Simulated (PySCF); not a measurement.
**C6H5NO: NMR shielding calculation**

System: C6H5NO, SMILES O=Cc1ccccn1.
Method: GIAO PBE0/pcSseg-1 NMR shielding, non-relativistic, IEF-PCM chloroform (PySCF 2.14.0).

The geometry comes from this level: PBE0-D3(BJ)/def2-SVP. Figures and captions count atoms from 1; the log counts them from 0 in places.

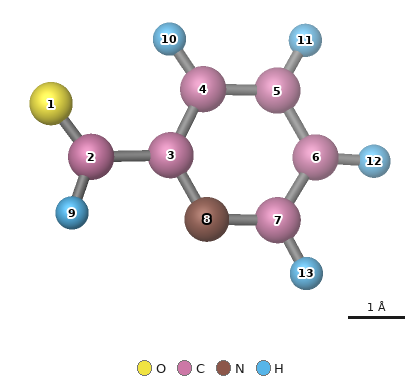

Fig. 1: The structure (ball-and-stick view, seen at a tilt; atoms are numbered from 1 in the order of the input).

## Input
```
{"job": {"xc": "PBE0", "basis": "pcSseg-1", "solvent": "chloroform", "kind": "nmr", "pop": true}, "charge": 0, "multiplicity": 1}
O      3.105595    -0.578715    -0.243666
C      2.313201     0.309317    -0.425802
C      0.854336     0.192720    -0.146937
C      0.327115    -0.998256     0.360399
C     -1.040674    -1.058675     0.600752
C     -1.814275     0.067387     0.324541
C     -1.185266     1.207956    -0.181206
N      0.120138     1.274571    -0.412814
H      2.604801     1.310575    -0.827719
H      1.001061    -1.836253     0.549476
H     -1.499838    -1.967562     0.996988
H     -2.892781     0.067435     0.496417
H     -1.770883     2.106260    -0.407125
```

The first line tells a small driver script what to run in PySCF; the rest is the geometry in Å.

Machine: 1 CPU thread, shared host.

Launched with:
```bash
OMP_NUM_THREADS=1 python <driver script> task.json out
```

## What the program printed
```
coarse grid: 11768 points
cycle   1  E = -360.9969208410  dE =  1.453e+00  |g| = 7.309e-01  |ddm| = 3.550e+00
cycle   2  E = -360.7043319831  dE =  2.926e-01  |g| = 1.438e+00  |ddm| = 2.406e+00
cycle   3  E = -361.1009622805  dE = -3.966e-01  |g| = 9.814e-02  |ddm| = 1.805e+00
cycle   4  E = -361.1024951883  dE = -1.533e-03  |g| = 6.294e-02  |ddm| = 1.506e-01
cycle   5  E = -361.1033041413  dE = -8.090e-04  |g| = 1.812e-02  |ddm| = 6.052e-02
cycle   6  E = -361.1033725730  dE = -6.843e-05  |g| = 4.977e-03  |ddm| = 1.680e-02
cycle   7  E = -361.1033780817  dE = -5.509e-06  |g| = 1.695e-03  |ddm| = 5.409e-03
final grid: 116312 points
cycle   8  E = -361.1594529337  dE = -1.077e-05  |g| = 1.193e-02  |ddm| = 3.414e-02
cycle   9  E = -361.1593908612  dE =  6.207e-05  |g| = 2.191e-02  |ddm| = 3.122e-02
cycle  10  E = -361.1594810932  dE = -9.023e-05  |g| = 1.895e-03  |ddm| = 2.083e-02
cycle  11  E = -361.1594818933  dE = -8.001e-07  |g| = 3.140e-04  |ddm| = 1.662e-03
cycle  12  E = -361.1594819153  dE = -2.197e-08  |g| = 1.339e-04  |ddm| = 4.009e-04
cycle  13  E = -361.1594819197  dE = -4.434e-09  |g| = 4.408e-05  |ddm| = 1.509e-04
cycle  14  E = -361.1594819201  dE = -4.011e-10  |g| = 1.240e-05  |ddm| = 4.228e-05
```

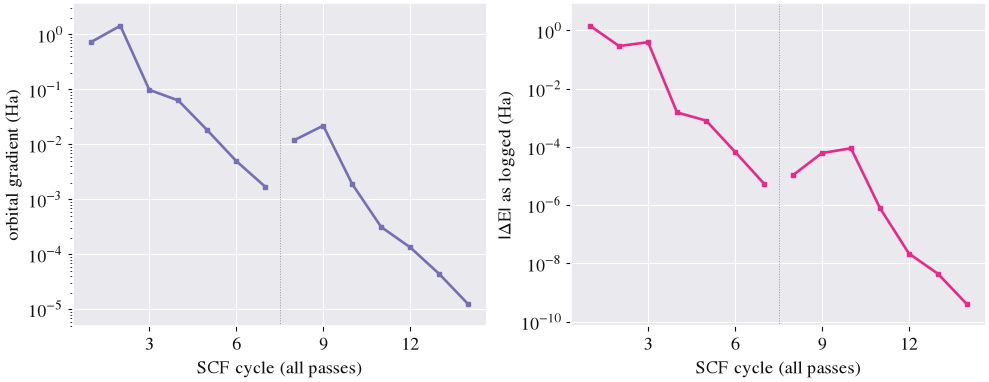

Fig. 2: Convergence of the self-consistent field: orbital gradient and size of the energy change against the SCF cycle. The dotted line marks the change from a coarse to the final integration grid. The first 7 cycles use a coarse grid, the final grid takes over at cycle 8, and the field converges after 14 cycles in all.

```
converged SCF energy = -361.1594819201

GIAO shielding tensors (ppm)
atom      isotropic    diamagn.    paramagn.     s11        s22        s33       span
  0 O     -307.244     400.206    -707.449   -896.182   -406.038    380.489   1276.670
  1 C      -17.196     243.973    -261.169   -100.514    -27.463     76.389    176.903
  2 C       28.019     258.092    -230.073    -71.468     12.916    142.609    214.076
  3 C       56.485     255.301    -198.816    -54.357     35.178    188.633    242.989
  4 C       40.379     252.196    -211.817    -73.697     13.601    181.233    254.930
  5 C       49.187     257.156    -207.969    -65.911     37.913    175.560    241.471
  6 C       28.096     250.625    -222.528    -80.722     18.812    146.199    226.921
  7 N      -91.650     332.770    -424.420   -405.169   -162.549    292.766    697.935
  8 H       21.250      26.180      -4.930     19.151     21.534     23.066      3.916
  9 H       22.918      32.106      -9.188     19.214     22.618     26.921      7.706
 10 H       22.988      29.898      -6.910     19.632     23.056     26.276      6.644
 11 H       23.501      29.888      -6.387     20.888     22.815     26.799      5.911
 12 H       22.250      29.098      -6.848     18.398     22.340     26.011      7.613
```

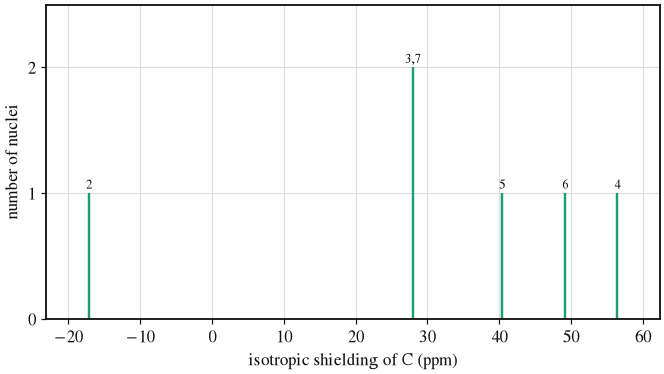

Fig. 3: Isotropic shieldings of the carbon nuclei in this fixed geometry, labelled by atom number; shielding grows to the right, so chemical shift grows to the left. The least shielded is C2 (−17.2 ppm), the most shielded C4 (56.5 ppm).

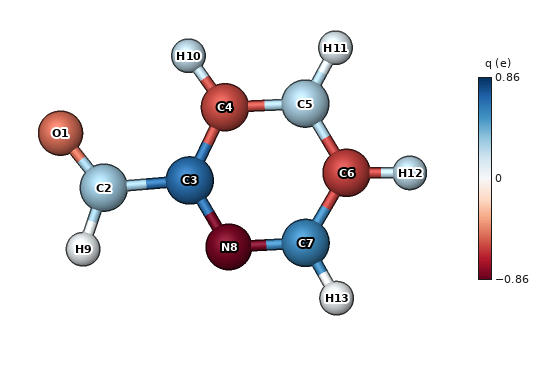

Fig. 4: ESP-fitted charges, as the colour of each atom (ball-and-stick view, seen on its broad side; atoms are numbered from 1 in the order of the input). By element: O −0.47, C −0.59 to +0.65, N −0.81 and H +0.04 to +0.23 e.

## Summary

| quantity | value |
| --- | --- |
| outcome | converged |
| total energy | −361.159482 hartree |
| HOMO | −7.66 eV |
| LUMO | −2.15 eV |
| dipole moment | 4.56 D |
| isotropic shielding, O | −307.2 ppm |
| isotropic shielding, C | −17.2 to 56.5 ppm |
| isotropic shielding, N | −91.7 ppm |
| isotropic shielding, H | 21.3 to 23.5 ppm |
| wall time | 20 s |
| peak memory | 0.96 GiB |

Hardware used: one thread of Arm Neoverse V1. The machine was shared with other jobs.
